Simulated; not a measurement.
## Run report: CH₅AlBNS, geometry relaxation

The run: geometry relaxation of CH₅AlBNS. Method and program: RKS B3LYP-D4/def2-SVP.

Figures and captions count atoms from 1; the log counts them from 0 in places.

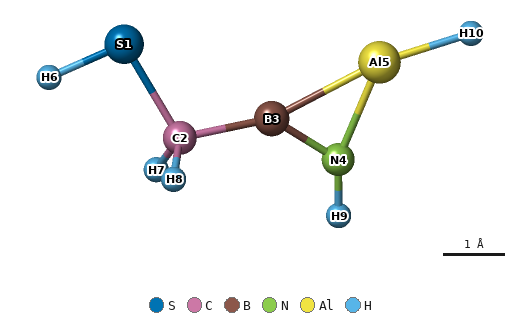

The structure as given in the input (ball-and-stick view, seen at a tilt; atoms are numbered from 1 in the order of the input). Sticks mark near contacts.

**The input**
```yaml
crystal:
  periodic: [false, false, false]
  atoms:
    - { symbol: S, position_ang: [-0.916572, 1.834567, 1.350824] }
    - { symbol: C, position_ang: [-0.235567, 0.141932, 1.155373] }
    - { symbol: B, position_ang: [0.171785, -0.09593, -0.343451] }
    - { symbol: "N", position_ang: [0.429659, -1.226089, -1.14387] }
    - { symbol: Al, position_ang: [0.685418, 0.223105, -2.272269] }
    - { symbol: H, position_ang: [-1.224949, 1.744724, 2.678493] }
    - { symbol: H, position_ang: [-0.976423, -0.625303, 1.473754] }
    - { symbol: H, position_ang: [0.673402, 0.01204, 1.785639] }
    - { symbol: H, position_ang: [0.37867, -2.217137, -0.865964] }
    - { symbol: H, position_ang: [1.097677, 0.156991, -3.815529] }
basis:
  gaussian: { orbitals: def2-SVP }
hamiltonian:
  xc: { name: B3LYP }
  dispersion: d4
output:
  forces: true
relax:
  f_tol: 0.003
  max_steps: 120
```

Machine: 1 thread of AMD EPYC (Zen 3), 16 GiB of memory available, shared host.

Launched with:
```bash
dft run input.yaml --threads 1 --pin off --max-ram 2560MiB --backend cpu --events-out ev --progress --plain --runs-dir out
```

**Log**
```
The last accepted step is kept in [file] (removed where the run ends without a failure and the disk answers)
Engine: dft, x86_64-unknown-linux-gnu
Functional definition: B3LYP
  parameter a0 = 0.2
  parameter ax = 0.72
  parameter ac = 0.81
  exchange = (1 - a0 - ax)*slater_x + ax*b88_x + a0*exact_x
  correlation = (1 - ac)*vwn_rpa_c + ac*lyp_c
1108 factors; integrals over basis functions are off by at most 5.4e-4 eV
mean field evaluation 1: about -20699.0860 eV, gradient 6.8e1 eV
mean field evaluation 2: about -20648.8494 eV, gradient 1.4e2 eV
mean field evaluation 4: about -20709.9708 eV, gradient 1.2e1 eV
mean field evaluation 8: about -20710.3509 eV, gradient 3.6e-1 eV
mean field evaluation 16: about -20710.3513 eV, gradient 3.8e-5 eV
mean field -20710.35133427 eV, -761.0913735540 hartree, gradient 3.8e-5 eV, S^2 0.000000; 0 other end points of the search recorded, 0 dependent functions left out
the calculation of the forces begins
reference -20710.35160185 eV, -761.0913833876 hartree; 26, 26 occupied and 77, 77 virtual orbitals, 1108 factors
relax step   1: F+E_penalty+E_count = -20710.71387719 eV  Δ(F+E_penalty+E_count) = +0.000e0 eV  max|allowed force component| = 3.554e-1 eV/Å  Δτ_max = 0.0000 Å  (27 SCF iters, accepted)
these checks for a lower state are left out or cut short: starts, cluster_reference, orbital_swaps, neighbouring_geometries, increment
1108 factors; integrals over basis functions are off by at most 5.2e-4 eV
mean field -20710.36208441 eV, -761.0917686144 hartree, gradient 9.3e-6 eV, S^2 0.000000; 0 other end points of the search recorded, 0 dependent functions left out
[... from here on the field's lines of each further geometry are left out, up to the last ...]
relax step   2: F+E_penalty+E_count = -20710.72490839 eV  Δ(F+E_penalty+E_count) = -1.103e-2 eV  max|allowed force component| = 1.507e-1 eV/Å  Δτ_max = 0.0139 Å  (32 SCF iters, accepted)
relax step   3: F+E_penalty+E_count = -20710.72683226 eV  Δ(F+E_penalty+E_count) = -1.924e-3 eV  max|allowed force component| = 5.133e-2 eV/Å  Δτ_max = 0.0137 Å  (32 SCF iters, accepted)
relax step   4: F+E_penalty+E_count = -20710.72709862 eV  Δ(F+E_penalty+E_count) = -2.664e-4 eV  max|allowed force component| = 5.334e-2 eV/Å  Δτ_max = 0.0063 Å  (25 SCF iters, accepted)
relax step   5: F+E_penalty+E_count = -20710.72723212 eV  Δ(F+E_penalty+E_count) = -1.335e-4 eV  max|allowed force component| = 2.505e-2 eV/Å  Δτ_max = 0.0045 Å  (24 SCF iters, accepted)
relax step   6: F+E_penalty+E_count = -20710.72728701 eV  Δ(F+E_penalty+E_count) = -5.489e-5 eV  max|allowed force component| = 3.685e-3 eV/Å  Δτ_max = 0.0063 Å  (24 SCF iters, accepted)
relax step   7: F+E_penalty+E_count = -20710.72729285 eV  Δ(F+E_penalty+E_count) = -5.839e-6 eV  max|allowed force component| = 3.461e-3 eV/Å  Δτ_max = 0.0022 Å  (21 SCF iters, accepted)
relax step   8: F+E_penalty+E_count = -20710.72730894 eV  Δ(F+E_penalty+E_count) = -1.608e-5 eV  max|allowed force component| = 3.935e-3 eV/Å  Δτ_max = 0.0100 Å  (25 SCF iters, accepted)
relax step   9: F+E_penalty+E_count = -20710.72732162 eV  Δ(F+E_penalty+E_count) = -1.268e-5 eV  max|allowed force component| = 6.758e-3 eV/Å  Δτ_max = 0.0112 Å  (24 SCF iters, accepted)
relax step  10: F+E_penalty+E_count = -20710.72733913 eV  Δ(F+E_penalty+E_count) = -1.751e-5 eV  max|allowed force component| = 8.037e-3 eV/Å  Δτ_max = 0.0270 Å  (32 SCF iters, accepted)
relax step  11: F+E_penalty+E_count = -20710.72734301 eV  Δ(F+E_penalty+E_count) = -3.887e-6 eV  max|allowed force component| = 8.588e-3 eV/Å  Δτ_max = 0.0050 Å  (24 SCF iters, accepted)
relax step  12: F+E_penalty+E_count = -20710.72735093 eV  Δ(F+E_penalty+E_count) = -7.914e-6 eV  max|allowed force component| = 4.479e-3 eV/Å  Δτ_max = 0.0021 Å  (24 SCF iters, accepted)
relax step  13: F+E_penalty+E_count = -20710.72735307 eV  Δ(F+E_penalty+E_count) = -2.147e-6 eV  max|allowed force component| = 4.057e-3 eV/Å  Δτ_max = 0.0021 Å  (24 SCF iters, accepted)
the calculation of the forces begins
reference -20710.36456173 eV, -761.0918596543 hartree; 26, 26 occupied and 77, 77 virtual orbitals, 1108 factors
relax step  14: F+E_penalty+E_count = -20710.72735493 eV  Δ(F+E_penalty+E_count) = -1.859e-6 eV  max|allowed force component| = 2.052e-3 eV/Å  Δτ_max = 0.0030 Å  (24 SCF iters, accepted)
```

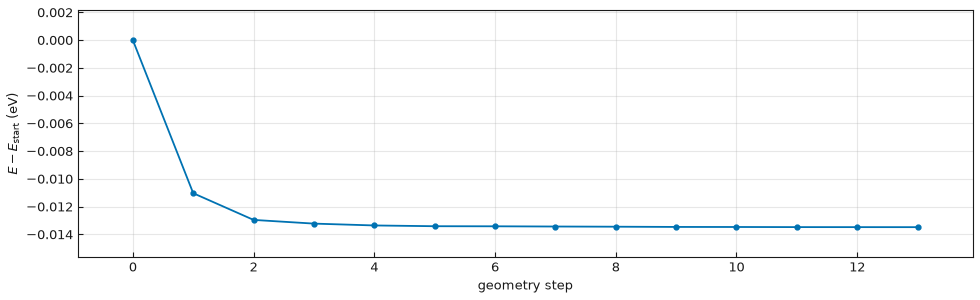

Progress of the relaxation, step by step (the first geometry is step 0 here and step 1 in the log).

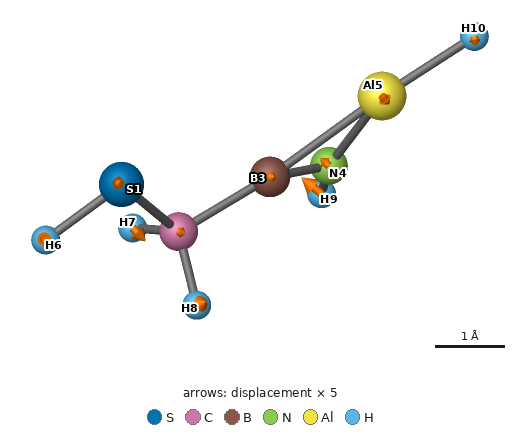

The starting structure with the displacements as orange arrows, magnified 5 times (ball-and-stick view, seen at a tilt). The two geometries are laid on each other by the best rigid fit. After 13 geometry steps the energy has fallen by 0.013 eV. The largest force component goes from 0.36 to 0.0021 eV/Å. The atom that moves furthest after the best rigid fit is H9 (0.077 Å). By element the largest moves are H 0.077 Å, Al 0.038 Å, S 0.038 Å, N 0.033 Å, C 0.024 Å, B 0.020 Å. Among the contacts that change: N4–Al5 1.854 → 1.836 Å, Al5–H10 1.599 → 1.582 Å, B3–Al5 2.021 → 2.008 Å, S1–H6 1.366 → 1.356 Å. (Atoms are counted from 1 in the order of the input.)

```
1108 factors; integrals over basis functions are off by at most 5.1e-4 eV
mean field -20710.36429513 eV, -761.0918498568 hartree, gradient 8.4e-6 eV, S^2 0.000000; 1 other end points of the search recorded, 0 dependent functions left out
the calculation of the forces begins
reference -20710.36456173 eV, -761.0918596543 hartree; 26, 26 occupied and 77, 77 virtual orbitals, 1108 factors
Total energy: -20710.72762154 eV, -761.1052018560 hartree
Atom 0 at    -0.948996     1.816985     1.358862 Å, force     0.000200    -0.000418     0.000136 eV/Å
Atom 1 at    -0.213919     0.148091     1.147971 Å, force     0.000474    -0.000312     0.000183 eV/Å
Atom 2 at     0.184854    -0.082997    -0.351748 Å, force    -0.000206    -0.000935    -0.001263 eV/Å
Atom 3 at     0.396854    -1.219495    -1.143617 Å, force    -0.000170     0.002052     0.000348 eV/Å
Atom 4 at     0.711308     0.195611    -2.269665 Å, force     0.000089    -0.001813     0.001245 eV/Å
Atom 5 at    -1.246829     1.710723     2.677135 Å, force    -0.000173     0.000205     0.000151 eV/Å
Atom 6 at    -0.921911    -0.632081     1.478250 Å, force     0.000216     0.000336    -0.000177 eV/Å
Atom 7 at     0.697892     0.055072     1.764713 Å, force    -0.000475     0.000246    -0.000051 eV/Å
Atom 8 at     0.304879    -2.197214    -0.861584 Å, force     0.000218     0.000523    -0.000545 eV/Å
Atom 9 at     1.118969     0.154203    -3.797317 Å, force    -0.000173     0.000116    -0.000026 eV/Å
Dipole moment:     0.114700    -0.442814     0.017697 e Å
```

**Trajectory as extended XYZ (Å, eV, eV/Å), 14 frames, from step=1 to step=14**
```
10
Properties=species:S:1:pos:R:3:forces:R:3 step=1 energy=-20710.71388
S    -0.9166    1.8346    1.3508   -0.0538  -0.0523   0.2805
C    -0.2356    0.1419    1.1554    0.0742  -0.2319   0.1095
B     0.1718   -0.0959   -0.3435    0.0833  -0.2843  -0.2445
N     0.4297   -1.2261   -1.1439   -0.0616   0.1681   0.1740
Al    0.6854    0.2231   -2.2723    0.0041  -0.2762   0.0218
H    -1.2249    1.7447    2.6785    0.0496   0.0302  -0.2402
H    -0.9764   -0.6253    1.4738    0.1795   0.2068  -0.0706
H     0.6734    0.0120    1.7856   -0.2361   0.0440  -0.1467
H     0.3787   -2.2171   -0.8660    0.0167   0.3554  -0.0887
H     1.0977    0.1570   -3.8155   -0.0560   0.0403   0.2050
10
Properties=species:S:1:pos:R:3:forces:R:3 step=2 energy=-20710.72491
S    -0.9170    1.8315    1.3562   -0.0256   0.0108   0.0827
C    -0.2333    0.1418    1.1490    0.0216  -0.1017   0.0617
B     0.1739   -0.0980   -0.3478    0.0289  -0.0388  -0.1134
N     0.4282   -1.2259   -1.1413   -0.0092   0.1151   0.0197
Al    0.6868    0.2118   -2.2726   -0.0229  -0.1507   0.1076
H    -1.2248    1.7414    2.6775    0.0277  -0.0102  -0.0943
H    -0.9703   -0.6198    1.4674    0.0481   0.0569  -0.0233
H     0.6689    0.0136    1.7780   -0.0635   0.0152  -0.0465
H     0.3761   -2.2094   -0.8606    0.0040   0.0923  -0.0270
H     1.0947    0.1619   -3.8029   -0.0090   0.0110   0.0328
10
Properties=species:S:1:pos:R:3:forces:R:3 step=3 energy=-20710.72683
S    -0.9176    1.8308    1.3552   -0.0037  -0.0032   0.0183
C    -0.2325    0.1416    1.1471    0.0058  -0.0116  -0.0260
B     0.1738   -0.0937   -0.3496    0.0032   0.0513   0.0019
N     0.4265   -1.2214   -1.1381    0.0067   0.0060  -0.0396
Al    0.6871    0.2050   -2.2697   -0.0067  -0.0403   0.0324
H    -1.2207    1.7294    2.6724   -0.0088   0.0160   0.0081
H    -0.9676   -0.6181    1.4641   -0.0113  -0.0065   0.0036
H     0.6678    0.0156    1.7739    0.0116   0.0029   0.0076
H     0.3722   -2.2014   -0.8556    0.0003  -0.0188   0.0038
H     1.0941    0.1611   -3.7968    0.0030   0.0044  -0.0102
10
Properties=species:S:1:pos:R:3:forces:R:3 step=4 energy=-20710.72710
S    -0.9191    1.8301    1.3605   -0.0017   0.0136  -0.0163
C    -0.2315    0.1423    1.1457   -0.0031  -0.0077   0.0049
B     0.1748   -0.0913   -0.3514   -0.0061   0.0533   0.0112
N     0.4255   -1.2209   -1.1390    0.0040  -0.0253  -0.0122
Al    0.6884    0.2012   -2.2710    0.0025  -0.0075  -0.0038
H    -1.2244    1.7310    2.6773    0.0006  -0.0090   0.0103
H    -0.9660   -0.6187    1.4620   -0.0041  -0.0077   0.0018
H     0.6693    0.0166    1.7722    0.0084  -0.0023   0.0042
H     0.3702   -2.2006   -0.8550   -0.0012  -0.0106   0.0029
H     1.0959    0.1593   -3.7985    0.0009   0.0033  -0.0031
10
Properties=species:S:1:pos:R:3:forces:R:3 step=5 energy=-20710.72723
S    -0.9209    1.8303    1.3630   -0.0009   0.0051  -0.0075
C    -0.2310    0.1435    1.1450   -0.0022  -0.0032   0.0049
B     0.1751   -0.0878   -0.3526   -0.0024   0.0250   0.0047
N     0.4242   -1.2203   -1.1384    0.0006  -0.0208  -0.0012
Al    0.6901    0.1982   -2.2726    0.0024   0.0019  -0.0069
H    -1.2255    1.7274    2.6799    0.0012  -0.0054   0.0036
H    -0.9643   -0.6191    1.4607    0.0003  -0.0025  -0.0003
H     0.6706    0.0181    1.7708    0.0020  -0.0010   0.0003
H     0.3670   -2.1995   -0.8525   -0.0012  -0.0005   0.0019
H     1.0978    0.1580   -3.8003    0.0001   0.0014   0.0006
10
Properties=species:S:1:pos:R:3:forces:R:3 step=6 energy=-20710.72729
S    -0.9238    1.8301    1.3656    0.0002  -0.0027  -0.0003
C    -0.2301    0.1451    1.1440   -0.0014   0.0037   0.0011
B     0.1756   -0.0840   -0.3542    0.0009  -0.0031  -0.0009
N     0.4221   -1.2197   -1.1375   -0.0005   0.0001  -0.0023
Al    0.6923    0.1954   -2.2744    0.0002   0.0022   0.0009
H    -1.2266    1.7226    2.6827    0.0004  -0.0005  -0.0003
H    -0.9613   -0.6198    1.4591    0.0005  -0.0005  -0.0003
H     0.6725    0.0208    1.7688    0.0004   0.0003  -0.0004
H     0.3619   -2.1981   -0.8492   -0.0009   0.0015   0.0022
H     1.1006    0.1564   -3.8020    0.0002  -0.0010   0.0002
10
Properties=species:S:1:pos:R:3:forces:R:3 step=7 energy=-20710.72729
S    -0.9251    1.8297    1.3658    0.0000  -0.0023   0.0007
C    -0.2297    0.1455    1.1440   -0.0008   0.0017   0.0002
B     0.1757   -0.0835   -0.3544    0.0010  -0.0035   0.0003
N     0.4211   -1.2195   -1.1377   -0.0006   0.0010  -0.0015
Al    0.6931    0.1953   -2.2745    0.0003   0.0014  -0.0002
H    -1.2270    1.7216    2.6831    0.0001   0.0003  -0.0007
H    -0.9598   -0.6203    1.4593    0.0006   0.0001   0.0001
H     0.6734    0.0221    1.7683   -0.0002   0.0005  -0.0006
H     0.3597   -2.1977   -0.8491   -0.0007   0.0013   0.0014
H     1.1016    0.1557   -3.8019    0.0002  -0.0006   0.0002
10
Properties=species:S:1:pos:R:3:forces:R:3 step=8 energy=-20710.72731
S    -0.9304    1.8272    1.3658   -0.0008   0.0013   0.0010
C    -0.2274    0.1465    1.1441    0.0011  -0.0039  -0.0012
B     0.1767   -0.0824   -0.3546    0.0007  -0.0013   0.0016
N     0.4167   -1.2190   -1.1387   -0.0011   0.0020   0.0001
Al    0.6964    0.1955   -2.2743    0.0005  -0.0016   0.0003
H    -1.2292    1.7186    2.6837   -0.0005   0.0009  -0.0005
H    -0.9531   -0.6227    1.4616    0.0008   0.0012   0.0007
H     0.6777    0.0282    1.7665   -0.0006   0.0010  -0.0004
H     0.3498   -2.1967   -0.8497    0.0002  -0.0003  -0.0015
H     1.1059    0.1537   -3.8014   -0.0002   0.0006   0.0000
10
Properties=species:S:1:pos:R:3:forces:R:3 step=9 energy=-20710.72732
S    -0.9357    1.8246    1.3647   -0.0010   0.0021   0.0012
C    -0.2245    0.1472    1.1447    0.0022  -0.0068  -0.0018
B     0.1781   -0.0821   -0.3543    0.0015  -0.0011   0.0010
N     0.4117   -1.2189   -1.1400   -0.0016   0.0025   0.0042
Al    0.7003    0.1956   -2.2734   -0.0001  -0.0024  -0.0009
H    -1.2326    1.7162    2.6830   -0.0009   0.0013  -0.0004
H    -0.9454   -0.6253    1.4652    0.0011   0.0022   0.0009
H     0.6826    0.0350    1.7653   -0.0017   0.0012  -0.0006
H     0.3388   -2.1964   -0.8517    0.0005  -0.0002  -0.0035
H     1.1098    0.1530   -3.8005    0.0000   0.0011   0.0000
10
Properties=species:S:1:pos:R:3:forces:R:3 step=10 energy=-20710.72734
S    -0.9471    1.8186    1.3614    0.0004   0.0004   0.0006
C    -0.2169    0.1484    1.1465    0.0033  -0.0080   0.0048
B     0.1829   -0.0818   -0.3531   -0.0018  -0.0027  -0.0002
N     0.4004   -1.2190   -1.1427   -0.0037  -0.0002   0.0058
Al    0.7083    0.1955   -2.2714    0.0027  -0.0052   0.0007
H    -1.2423    1.7111    2.6802   -0.0004   0.0005  -0.0011
H    -0.9274   -0.6309    1.4742    0.0047   0.0056  -0.0014
H     0.6944    0.0506    1.7637   -0.0068   0.0018  -0.0032
H     0.3124   -2.1963   -0.8575    0.0030   0.0068  -0.0062
H     1.1184    0.1527   -3.7984   -0.0015   0.0010   0.0001
10
Properties=species:S:1:pos:R:3:forces:R:3 step=11 energy=-20710.72734
S    -0.9485    1.8177    1.3596    0.0007  -0.0036   0.0017
C    -0.2152    0.1481    1.1474    0.0015  -0.0038   0.0047
B     0.1831   -0.0827   -0.3525    0.0032  -0.0041  -0.0006
N     0.3973   -1.2194   -1.1436    0.0033  -0.0008   0.0052
Al    0.7113    0.1957   -2.2700   -0.0050  -0.0051   0.0010
H    -1.2447    1.7110    2.6782   -0.0007   0.0014  -0.0004
H    -0.9239   -0.6319    1.4773    0.0042   0.0062  -0.0019
H     0.6968    0.0537    1.7640   -0.0069   0.0009  -0.0048
H     0.3081   -2.1972   -0.8599   -0.0016   0.0086  -0.0055
H     1.1187    0.1540   -3.7977    0.0013   0.0004   0.0004
10
Properties=species:S:1:pos:R:3:forces:R:3 step=12 energy=-20710.72735
S    -0.9472    1.8182    1.3596    0.0006  -0.0021   0.0000
C    -0.2155    0.1479    1.1475   -0.0005  -0.0025   0.0035
B     0.1835   -0.0831   -0.3522    0.0042  -0.0036  -0.0016
N     0.3993   -1.2197   -1.1431   -0.0035   0.0034   0.0024
Al    0.7100    0.1957   -2.2701   -0.0014  -0.0038   0.0018
H    -1.2446    1.7118    2.6780   -0.0002   0.0002  -0.0002
H    -0.9254   -0.6312    1.4766    0.0027   0.0035  -0.0007
H     0.6958    0.0523    1.7649   -0.0041   0.0002  -0.0034
H     0.3098   -2.1975   -0.8604    0.0017   0.0045  -0.0017
H     1.1174    0.1544   -3.7978    0.0004   0.0002  -0.0001
10
Properties=species:S:1:pos:R:3:forces:R:3 step=13 energy=-20710.72735
S    -0.9479    1.8177    1.3594    0.0006   0.0002  -0.0010
C    -0.2147    0.1480    1.1477    0.0011  -0.0016   0.0018
B     0.1847   -0.0830   -0.3519   -0.0033  -0.0015  -0.0028
N     0.3980   -1.2195   -1.1434    0.0013   0.0041   0.0014
Al    0.7101    0.1956   -2.2701    0.0010  -0.0027   0.0021
H    -1.2458    1.7113    2.6776    0.0001  -0.0005   0.0001
H    -0.9239   -0.6315    1.4771    0.0011   0.0007  -0.0007
H     0.6966    0.0533    1.7649   -0.0009   0.0006   0.0003
H     0.3078   -2.1973   -0.8608   -0.0005   0.0006  -0.0009
H     1.1182    0.1542   -3.7976   -0.0006   0.0002  -0.0002
10
Properties=species:S:1:pos:R:3:forces:R:3 step=14 energy=-20710.72735
S    -0.9490    1.8170    1.3589    0.0002  -0.0004   0.0001
C    -0.2139    0.1481    1.1480    0.0005  -0.0003   0.0002
B     0.1849   -0.0830   -0.3517   -0.0002  -0.0009  -0.0013
N     0.3969   -1.2195   -1.1436   -0.0002   0.0021   0.0003
Al    0.7113    0.1956   -2.2697    0.0001  -0.0018   0.0012
H    -1.2468    1.7107    2.6771   -0.0002   0.0002   0.0002
H    -0.9219   -0.6321    1.4783    0.0002   0.0003  -0.0002
H     0.6979    0.0551    1.7647   -0.0005   0.0002  -0.0001
H     0.3049   -2.1972   -0.8616    0.0002   0.0005  -0.0005
H     1.1190    0.1542   -3.7973   -0.0002   0.0001   0.0000
```

**Key numbers**

| quantity | value |
| --- | --- |
| outcome | converged |
| total energy | −20710.7276 eV |
| mean-field energy | −20710.3646 eV |
| largest force (length of the vector) at the end | 0.002 eV/Å |
| wall time | 60 s |
| peak memory | 0.24 GiB |
